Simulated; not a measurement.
**Thickness series of a NiSi2/AlP/CoSi2 junction**

How fast does the current through NiSi2/AlP/CoSi2 fall with each added layer? The lower electrode is NiSi2 fluorite(111) turned by 180 degrees (type B), the upper one CoSi2 fluorite(111) turned by 180 degrees (type B); the barrier is AlP zinc blende(111) (whole bilayers). In the first transport cell, after relaxation, the nearest pair of electrode and barrier is Si–P at 2.30 Å, along the normal, at the lower face and Si–Al at 2.54 Å, along the normal, at the upper one. All share a net of side 3.896 Å, which strains the lower electrode by +1.5 %, the upper one by +2.8 % and the barrier by +0.0 %, against typed lattice constants near PBE's. The first steps treat the bulk electrodes alone.

Program: an electronic-structure code. Level of theory: PBE DFT, plane waves, PAW files, in the first sound run; inputs show where later runs differ. Results are calculated unless marked as measured.

### 1. The structure

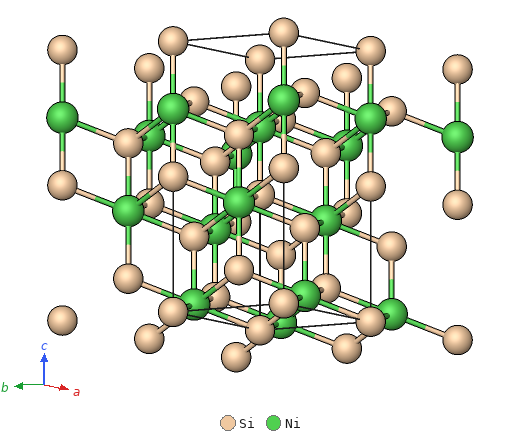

Start, viewed from a free direction; silicon light orange, nickel green. 2×2×1 cells are drawn. Bonds to atoms that aren't drawn are left out. Some periodic images of atoms are drawn too.

As a file:

```cif
data_structure
_symmetry_space_group_name_H-M 'R-3m:H'
_symmetry_Int_Tables_number 166
_cell_length_a 3.8960
_cell_length_b 3.8960
_cell_length_c 9.3083
_cell_angle_alpha 90.000
_cell_angle_beta 90.000
_cell_angle_gamma 120.000
_cell_volume 122.36
loop_
_atom_site_label
_atom_site_type_symbol
_atom_site_symmetry_multiplicity
_atom_site_Wyckoff_symbol
_atom_site_fract_x
_atom_site_fract_y
_atom_site_fract_z
_atom_site_occupancy
Si1 Si 6 c 0.00000 0.00000 0.75000 1
Ni1 Ni 3 b 0.33333 0.66667 0.16667 1
```

### 2. Layer spacing of the electrode

The electrode is held to the junction's net and relaxed along the normal; its spacing is used for the ideal lead layers.

Contents of input.yaml:

```yaml
crystal:
  lattice:
    - [3.896, 0.0, 0.0]
    - [-1.948, 3.3740349731, 0.0]
    - [0.0, 0.0, 9.3083125782]
  atoms:
    - { symbol: Si, position: [0.0, 0.0, 0.0] }
    - { symbol: Ni, position: [0.6666666667, 0.3333333333, 0.0833333333] }
    - { symbol: Si, position: [0.3333333333, 0.6666666667, 0.1666666667] }
    - { symbol: Si, position: [0.6666666667, 0.3333333333, 0.3333333333] }
    - { symbol: Ni, position: [0.3333333333, 0.6666666667, 0.4166666667] }
    - { symbol: Si, position: [0.0, 0.0, 0.5] }
    - { symbol: Si, position: [0.3333333333, 0.6666666667, 0.6666666667] }
    - { symbol: Ni, position: [0.0, 0.0, 0.75] }
    - { symbol: Si, position: [0.6666666667, 0.3333333333, 0.8333333333] }
kpoints:
  mp_grid: { grid: [12, 12, 3] }
scf:
  occupations: { method: fermi_dirac, width: 0.1 }
  max_iter: 150
hamiltonian:
  xc: pbe
relax:
  f_tol: 0.01
  max_steps: 40
  cell: { fix: [a, b, angles] }
```

Run with:

```bash
$ dft run input.yaml --threads 8 --pin off --max-ram 24576MiB --backend cpu --events-out ev --progress --plain --runs-dir out
```

Numbers of over 12 decimals in the logs are rounded to 6 here.

What it wrote:

```text
Engine: dft, aarch64-unknown-linux-gnu
Pseudopotentials: kind: paw
Pseudopotential: Si, paw, valence charge 4, recommended cutoff 420 eV (normal), Si.paw
Pseudopotential: Ni, paw, valence charge 18, recommended cutoff 420 eV (normal), Ni.paw
Functional definition: PBE
  parameter kappa = 0.804
  parameter beta = 0.066725
  exchange = pbe_x(kappa = kappa, mu = beta*pi^2/3)
  correlation = pbe_c(beta = beta)
Crystal: 9 atoms, lattice volume = 122.360 Å³
Basis set: ecut = 420 eV, 2419 PW (Γ), exchange–correlation on 54×54×128 points (8 copies of the dense FFT grid, shifted against one another)
Bands: 48, of which v1, the nominal top of the filled ones, is band 39 counted from 1 (38 counted from 0)
Symmetry: 36 space group operations
Space group: R-3m (ITA 166), of the structure as read, at distance tolerance 5.0e-5 Å
k-points: 50 of 432
Non-local potential: Si, projectors of the file, l = 0: 2, l = 1: 2, l = 2: 2
Non-local potential: Ni, projectors of the file, l = 0: 3, l = 1: 2, l = 2: 3, l = 3: 1
PAW form: soft (Blöchl's): semilocal exchange-correlation on the pseudo side does not see the compensation charge
PAW one-centre angular grid: Si, 110 points (default); XC on 64 Gauss nodes
PAW one-centre angular grid: Ni, 590 points (default); XC on 64 Gauss nodes
Initial density: superposition of atomic densities (neutral atoms: chi_scale 0, normalization atom), corrected by the library's trained network
Initial wavefunctions: pseudopotential atomic-orbital guess
Functional: x = pbe(κ = 0.804, μ = 0.219515), c = pbe(β = 0.066725)
SCF iter   1: F=—  HF=-21337.197851 eV  |F-HF|=—  |Δ(HF+E_count)|=         —  Δρ=9.64e-3  dr2=8.20e-2  ethr=1.77e-3  ⟨swp⟩=7.8  Hψ=10251  notcnv=0  defer=3
preconditioner: auto → Kerker (q_TF=auto, 2.531 Å⁻¹)  [metal: Δε(μ)=0.017 eV  Ē_g=7.211 eV  σ=0.100 eV  W_gap=0.04  n_scr=36 (ndim 8)  ℏωp=24.7 eV  f_vac=0.000  D(μ)=3.09/eV (n_scr^D=24)]
SCF iter   2: F=—  HF=-21337.190543 eV  |F-HF|=—  |Δ(HF+E_count)|=   7.31e-3  Δρ=4.04e-3  dr2=1.73e-2  ethr=1.05e-4  ⟨swp⟩=1.9  Hψ=2905  notcnv=0  defer=3
SCF iter   3: F=—  HF=-21337.188747 eV  |F-HF|=—  |Δ(HF+E_count)|=   1.80e-3  Δρ=5.40e-4  dr2=2.17e-4  ethr=2.21e-5  ⟨swp⟩=1.4  Hψ=2582  notcnv=0  defer=6
SCF iter   4: F=—  HF=-21337.188876 eV  |F-HF|=—  |Δ(HF+E_count)|=   1.29e-4  Δρ=1.79e-4  dr2=5.38e-5  ethr=2.79e-7  ⟨swp⟩=2.1  Hψ=4328  notcnv=0  defer=6
SCF iter   5: F=—  HF=-21337.188865 eV  |F-HF|=—  |Δ(HF+E_count)|=   1.08e-5  Δρ=2.19e-4  dr2=3.95e-5  ethr=6.90e-8  ⟨swp⟩=2.0  Hψ=3761  notcnv=0  defer=7
SCF iter   6: F=—  HF=-21337.188866 eV  |F-HF|=—  |Δ(HF+E_count)|=   1.06e-6  Δρ=3.94e-5  dr2=2.99e-6  ethr=5.07e-8  ⟨swp⟩=2.3  Hψ=3172  notcnv=0  defer=7
SCF iter   7: F=—  HF=-21337.188868 eV  |F-HF|=—  |Δ(HF+E_count)|=   1.85e-6  Δρ=1.25e-5  dr2=2.16e-7  ethr=3.83e-9  ⟨swp⟩=2.0  Hψ=3765  notcnv=0  defer=7
SCF iter   8: F=-21337.188868 eV  HF=-21337.188868 eV  |F-HF|=3.76e-9  |Δ(HF+E_count)|=   1.36e-7  Δρ=2.68e-6  dr2=1.21e-8  ethr=1.28e-10  ⟨swp⟩=4.0  Hψ=8426  notcnv=0
SCF 1 converged in 8 iterations: F = -21337.188868 eV  dr2 = 1.21e-8
  greatest PAW one-centre occupation: 1.000 electrons in one spin orbital (limit 2), on the Ni atom at site 7 (counted from 0), in its partial waves of l = 1
relax step   1: F+E_penalty+E_count = -21337.18886813 eV  Δ(F+E_penalty+E_count) = +0.000e0 eV  max|allowed force component| = 1.733e-1 eV/Å  Δτ_max = 0.0000 Å  P = -1.382 GPa  Ω = 122.360 Å³  fix = [a, b, alpha, beta, gamma]  reactions: a -3.589, b -3.589 GPa  (8 SCF iters, dr2 threshold 1.00e-7 eV, accepted)
Crystal: 9 atoms, lattice volume = 122.858 Å³
Basis set: ecut = 420 eV, 2455 PW (Γ), exchange–correlation on 54×54×128 points (8 copies of the dense FFT grid, shifted against one another)
Initial density: handed on by an earlier stage of this run
Initial wavefunctions: those handed on with the density
iter 1 solved again at ethr=8.90e-7 eV; its pass at ethr=3.10e-3 eV (dr2=6.94e-4 eV) is discarded
SCF iter   1: F=—  HF=-21337.198584 eV  |F-HF|=—  |Δ(HF+E_count)|=         —  Δρ=8.15e-4  dr2=6.88e-4  ethr=8.90e-7  ⟨swp⟩=2.3  Hψ=10954  notcnv=0
preconditioner: auto → Kerker (q_TF=auto, 2.529 Å⁻¹)  [metal: Δε(μ)=0.021 eV  Ē_g=7.207 eV  σ=0.100 eV  W_gap=0.05  n_scr=36 (ndim 8)  ℏωp=24.6 eV  f_vac=0.002  D(μ)=3.06/eV (n_scr^D=24)]
SCF iter   2: F=—  HF=-21337.198409 eV  |F-HF|=—  |Δ(HF+E_count)|=   1.76e-4  Δρ=3.79e-4  dr2=2.11e-4  ethr=8.82e-7  ⟨swp⟩=1.1  Hψ=2414  notcnv=0
SCF iter   3: F=—  HF=-21337.198344 eV  |F-HF|=—  |Δ(HF+E_count)|=   6.46e-5  Δρ=1.79e-4  dr2=2.94e-5  ethr=2.70e-7  ⟨swp⟩=2.2  Hψ=3669  notcnv=0
SCF iter   4: F=—  HF=-21337.198337 eV  |F-HF|=—  |Δ(HF+E_count)|=   6.59e-6  Δρ=5.35e-5  dr2=4.10e-6  ethr=3.77e-8  ⟨swp⟩=2.1  Hψ=3563  notcnv=0
iter 5 did not close the SCF: its close was put off for the readings that it lacked (scf_convergence_deferred on its scf_iter line)
SCF iter   5: F=-21337.198338 eV  HF=-21337.198338 eV  |F-HF|=8.00e-8  |Δ(HF+E_count)|=   4.11e-7  Δρ=1.35e-5  dr2=3.40e-7  ethr=5.26e-9  ⟨swp⟩=2.3  Hψ=3413  notcnv=0
SCF iter   6: F=-21337.198338 eV  HF=-21337.198338 eV  |F-HF|=1.60e-9  |Δ(HF+E_count)|=   1.69e-7  Δρ=6.72e-6  dr2=4.86e-8  ethr=4.36e-10  ⟨swp⟩=2.6  Hψ=8407  notcnv=0
SCF 2 converged in 6 iterations: F = -21337.198338 eV  dr2 = 4.86e-8
relax step   2: F+E_penalty+E_count = -21337.19833791 eV  Δ(F+E_penalty+E_count) = -9.470e-3 eV  max|allowed force component| = 1.025e-1 eV/Å  Δτ_max = 0.0029 Å  P = -1.989 GPa  Ω = 122.858 Å³  energy of the carried Pulay correction = -1.277e-4 eV  fix = [a, b, alpha, beta, gamma]  reactions: a -3.784, b -3.784 GPa  (6 SCF iters, dr2 threshold 9.00e-7 eV, accepted)
Crystal: 9 atoms, lattice volume = 123.376 Å³
iter 1 solved again at ethr=1.21e-6 eV; its pass at ethr=3.10e-3 eV (dr2=9.44e-4 eV) is discarded
SCF iter   1: F=—  HF=-21337.202943 eV  |F-HF|=—  |Δ(HF+E_count)|=         —  Δρ=9.25e-4  dr2=9.38e-4  ethr=1.21e-6  ⟨swp⟩=2.2  Hψ=11028  notcnv=0
preconditioner: auto → Kerker (q_TF=auto, 2.528 Å⁻¹)  [metal: Δε(μ)=0.007 eV  Ē_g=7.179 eV  σ=0.100 eV  W_gap=0.02  n_scr=36 (ndim 8)  ℏωp=24.6 eV  f_vac=0.002  D(μ)=3.05/eV (n_scr^D=24)]
SCF iter   2: F=—  HF=-21337.202757 eV  |F-HF|=—  |Δ(HF+E_count)|=   1.85e-4  Δρ=4.48e-4  dr2=3.03e-4  ethr=1.20e-6  ⟨swp⟩=1.1  Hψ=2414  notcnv=0
SCF iter   3: F=—  HF=-21337.202623 eV  |F-HF|=—  |Δ(HF+E_count)|=   1.34e-4  Δρ=2.14e-4  dr2=4.05e-5  ethr=3.89e-7  ⟨swp⟩=2.1  Hψ=3595  notcnv=0
SCF iter   4: F=—  HF=-21337.202614 eV  |F-HF|=—  |Δ(HF+E_count)|=   8.87e-6  Δρ=5.67e-5  dr2=4.75e-6  ethr=5.20e-8  ⟨swp⟩=2.1  Hψ=3585  notcnv=0
iter 5 did not close the SCF: its close was put off for the readings that it lacked (scf_convergence_deferred on its scf_iter line)
SCF iter   5: F=-21337.202615 eV  HF=-21337.202615 eV  |F-HF|=6.27e-8  |Δ(HF+E_count)|=   5.73e-7  Δρ=1.65e-5  dr2=4.71e-7  ethr=6.09e-9  ⟨swp⟩=2.4  Hψ=3460  notcnv=0
SCF iter   6: F=-21337.202615 eV  HF=-21337.202615 eV  |F-HF|=6.28e-9  |Δ(HF+E_count)|=   2.09e-7  Δρ=7.83e-6  dr2=7.27e-8  ethr=6.04e-10  ⟨swp⟩=2.8  Hψ=8595  notcnv=0
SCF 3 converged in 6 iterations: F = -21337.202615 eV  dr2 = 7.27e-8
relax step   3: F+E_penalty+E_count = -21337.20261503 eV  Δ(F+E_penalty+E_count) = -4.277e-3 eV  max|allowed force component| = 1.288e-2 eV/Å  Δτ_max = 0.0051 Å  P = -2.595 GPa  Ω = 123.376 Å³  energy of the carried Pulay correction = -2.603e-4 eV  fix = [a, b, alpha, beta, gamma]  reactions: a -3.915, b -3.915 GPa  (6 SCF iters, dr2 threshold 9.00e-7 eV, accepted)
[...]
relax step   4: F+E_penalty+E_count = -21337.20266917 eV  Δ(F+E_penalty+E_count) = -5.414e-5 eV  max|allowed force component| = 1.484e-3 eV/Å  Δτ_max = 0.0012 Å  P = -2.588 GPa  Ω = 123.368 Å³  energy of the carried Pulay correction = -2.582e-4 eV  fix = [a, b, alpha, beta, gamma]  reactions: a -3.873, b -3.873 GPa  (6 SCF iters, dr2 threshold 1.04e-8 eV, accepted)
Initial wavefunctions: pseudopotential atomic-orbital guess (no wavefunctions were taken with the density)
iter 1 solved again at ethr=3.83e-6 eV; its pass at ethr=3.10e-3 eV (dr2=2.98e-3 eV) is discarded
SCF iter   1: F=—  HF=-21337.202780 eV  |F-HF|=—  |Δ(HF+E_count)|=         —  Δρ=1.63e-4  dr2=6.92e-7  ethr=3.83e-6  ⟨swp⟩=2.8  Hψ=15240  notcnv=0
eigensolver tolerance schedule: the retry pair's looser diagonalisation over-reported the residual by 4312.73 of it (diagonalisation noise at an unbounded share of the residual, at the tolerance the schedule requests for it); recorded, not acted on — ethr = c·dr2/N_el stays at c = 1.0e-1
SCF iter   2: F=—  HF=-21337.202897 eV  |F-HF|=—  |Δ(HF+E_count)|=   1.17e-4  Δρ=8.29e-5  dr2=1.87e-7  ethr=8.87e-10  ⟨swp⟩=3.0  Hψ=5530  notcnv=0
SCF iter   3: F=—  HF=-21337.202953 eV  |F-HF|=—  |Δ(HF+E_count)|=   5.57e-5  Δρ=6.34e-6  dr2=1.89e-8  ethr=2.39e-10  ⟨swp⟩=1.0  Hψ=2400  notcnv=0
SCF iter   4: F=—  HF=-21337.202953 eV  |F-HF|=—  |Δ(HF+E_count)|=   1.06e-7  Δρ=8.15e-7  dr2=3.76e-10  ethr=2.42e-11  ⟨swp⟩=2.0  Hψ=2938  notcnv=0
iter 5 did not close the SCF: its close was put off for the readings that it lacked (scf_convergence_deferred on its scf_iter line)
SCF iter   5: F=-21337.202953 eV  HF=-21337.202953 eV  |F-HF|=0.00e0  |Δ(HF+E_count)|=  9.02e-10  Δρ=1.07e-7  dr2=1.65e-11  ethr=1.00e-12  ⟨swp⟩=2.4  Hψ=3853  notcnv=0
SCF iter   6: F=-21337.202953 eV  HF=-21337.202953 eV  |F-HF|=1.09e-11  |Δ(HF+E_count)|=  3.64e-12  Δρ=8.28e-8  dr2=6.20e-12  ethr=1.00e-12  ⟨swp⟩=3.0  Hψ=8262  notcnv=0
SCF 5 converged in 6 iterations: F = -21337.202953 eV  dr2 = 6.20e-12
relax step   5: F+E_penalty+E_count = -21337.20295286 eV  Δ(F+E_penalty+E_count) = -2.837e-4 eV  max|allowed force component| = 1.431e-3 eV/Å  Δτ_max = 0.0000 Å  P = -2.587 GPa  Ω = 123.368 Å³  fix = [a, b, alpha, beta, gamma]  reactions: a -3.873, b -3.873 GPa  stress off target by 1.35e-2 GPa on what of the cell is left free  SCF on the basis re-selected at this cell (its energy is not comparable with the rows above)  (6 SCF iters)
basis re-selected at this cell: Δ(F+E_penalty+E_count) = -2.837e-4 eV, ΔP = +0.001 GPa vs the last step (what re-selecting the basis moved, of the pressure what is left beyond the Pulay correction that the steps carried, after the strain that the cell walked since its last selection, with what the two solves' SCF thresholds leave and, on support functions, any second-order correction that the steps lacked; it is no m [...]
SCF converged after 6 iterations
Free energy (F): -21337.202953 eV
Harris-Foulkes:  -21337.202953 eV  (|F-HF|=1.09e-11)
Internal energy: -21337.103690 eV  (E = F + TS)
E sigma→0 (E₀):  -21337.153322 eV
Entropy (-TS):   -0.099263 eV (-11.029 meV/atom)
Fermi energy:    12.522268 eV
--- Per-component energies (eV) ---
  E_band       = -1072.065429
  E_kinetic    = 1104.023050
  E_local      = -14876.155296  (includes V_loc(G=0)·N_el)
  E_nonlocal   = 2039.485738
  E_hartree    = 6427.470688
  E_xc         = -594.796845
  E_vxc        = -621.411086  (∫ρ·V_xc dr)
  E_paw        = -7954.933683  (= ΣΔE_a)
  E_vpaw       = -1572.951220  (= ΣTr[D̂ρ^β])
  E_aug_tail   = 0.001631  (compensation charges beyond the density's cutoff)
  E_ewald      = -7482.198973
  E_smearing   = -0.099263  (= −TS)
  E_closure    = 0.000000  (closes the sum)
  Σ components = -21337.202953   (vs F -21337.202953, Δ=0.00e0)
--- Forces (eV/Å), atoms counted from 1 ---
  atom   1  Si    -0.00000000    -0.00000000     0.00143134
  atom   2  Ni     0.00000000    -0.00000000    -0.00000000
  atom   3  Si     0.00000000     0.00000000    -0.00143134
  atom   4  Si    -0.00000000    -0.00000000     0.00143134
  atom   5  Ni    -0.00000000     0.00000000     0.00000000
  atom   6  Si     0.00000000     0.00000000    -0.00143134
  atom   7  Si    -0.00000000    -0.00000000     0.00143134
  atom   8  Ni     0.00000000     0.00000000    -0.00000000
  atom   9  Si    -0.00000000     0.00000000    -0.00143134
  max |Σ_I F_I| component: 2.47e-17 eV/Å
--- Stress (GPa, compression-positive) ---
       -3.873285      -0.000000       0.000000
       -0.000000      -3.873285      -0.000000
        0.000000      -0.000000      -0.013492
  P = ⅓ Tr σ = -2.5867 GPa (-25.867 kbar)
--- Relaxed structure (4 steps of the walk, 4 accepted, 1 SCFs on fresh bases) ---
  F+E_penalty+E_count = -21337.20295286 eV   max|allowed force component| = 1.431e-3 eV/Å   (the final SCF, on the basis selected at the relaxed cell)
  cell:  # Å, volume = 123.3677 Å³
    - [3.896000, 0, 0]
    - [-1.948000, 3.374035, 0]
    - [0, 0, 9.384969]
  atoms:
    - { symbol: Si, position: [-1.7605928846700246e-19, 0, 0.000995607] }
    - { symbol: Ni, position: [0.666667, 0.333333, 0.083333] }
    - { symbol: Si, position: [0.333333, 0.666667, 0.165671] }
    - { symbol: Si, position: [0.666667, 0.333333, 0.334329] }
    - { symbol: Ni, position: [0.333333, 0.666667, 0.416667] }
    - { symbol: Si, position: [1.7605928846700243e-19, 0, 0.499004] }
    - { symbol: Si, position: [0.333333, 0.666667, 0.667662] }
    - { symbol: Ni, position: [0, 0, 0.75] }
    - { symbol: Si, position: [0.666667, 0.333333, 0.832338] }
```

The job ended after 12 s (8 threads of Arm Neoverse V1, shared host; peak memory 0.76 GiB; 89 s of CPU time).

This run has no spin polarisation, although Ni can carry a moment.

The steps of the relaxation:

```csv
step,energy less that of the first step (eV),largest force component (eV/Å),pressure (GPa),volume (Å³)
1,0.0000,0.1733,-1.38,122.36
2,-0.0095,0.1025,-1.99,122.86
3,-0.0137,0.0129,-2.59,123.38
4,-0.0138,0.0015,-2.59,123.37
5*,-0.0141,0.0014,-2.59,123.37
```

Relaxation steps marked * repeat the geometry before them on a plane-wave basis chosen anew for their cell, so energy and pressure can jump there.

The run keeps the 36 symmetry operations that it works with, so distortions that break them were not tested.

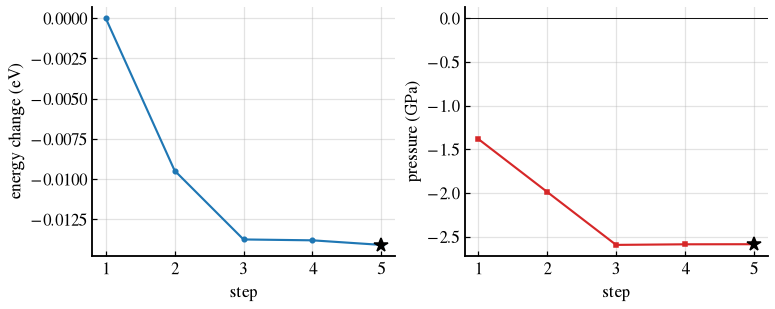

Energy and pressure along the relaxation. Stars mark steps on a basis chosen anew.

```csv
"conventional cell, symmetrised",before,after,change
a (Å),3.896,3.896,-0.0 %
b (Å),3.896,3.896,-0.0 %
c (Å),9.308,9.385,+0.8 %
volume (Å³/atom),13.60,13.71,+0.8 %
```

This step gave:

* free energy: -21337.2030 eV
* Fermi energy: 12.52 eV
* pressure: -2.587 GPa

The relaxation ends with a largest force component of 0.0014 eV/Å.

(Continued in part 2 of 7.)

[Logs are printed without paths, hosts, clocks, repeated set-up lines and the standing remarks that a program may print on its own settings, such as how far it seeks lower states.]

[Hosts, paths, dates, database ids (printed as entryN), source tags and the programs' standing remarks are cut or masked in the printed files.]
